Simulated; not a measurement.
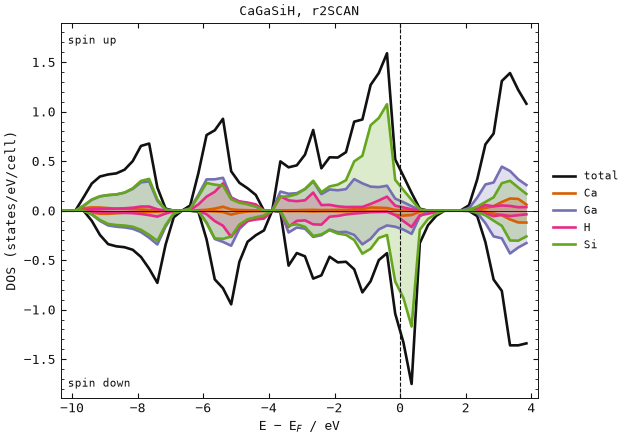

Density of states. Energies are counted from the Fermi level. The partial curves are projected on Löwdin-orthogonalised atomic shells; they sum to less than the total at higher energies, where shells without a projector contribute. Spin-down states are drawn negative.

The material is CaGaSiH, space group P1 (No. 1), 4 atoms in the cell, cell charge +1 e.

Level of theory: DFT with r2SCAN, PAW plane waves, spin-polarised, 5×5×4 k mesh, 500 eV cutoff, Fermi-Dirac smearing of 0.04 eV.

> Metal or insulator, and how many states lie at the Fermi level?

It is a metal. The density of states at the Fermi level is about 1.6 per eV and cell (mean within 0.25 eV), or 0.4 per atom.

> How spin-polarised are the states at the Fermi level?

At the Fermi level spin up gives about 0.43 and spin down about 1.2 states per eV, a polarisation (up − down)/(up + down) of about −0.5.

> Is the cell magnetic? Give the net moment.

The two spin channels differ: the cell has a net moment of 0.7 μB, with spin up in the majority.

> Which states dominate at the Fermi level?

By projected weight, the states within 0.3 eV of the Fermi level are Si (70 %) and Ga (20 %).

The structure was built from a prototype or by substitution, so it need not be a known phase. The atoms aren't at rest in this cell (largest force 0.8 eV/Å), so the relaxed material can differ. The cell carries a charge of +1 e on a uniform background.

Run time: the run behind this (4 atoms in its input) took 2.1 min of wall time on one thread (processor not recorded). The program was a development build.
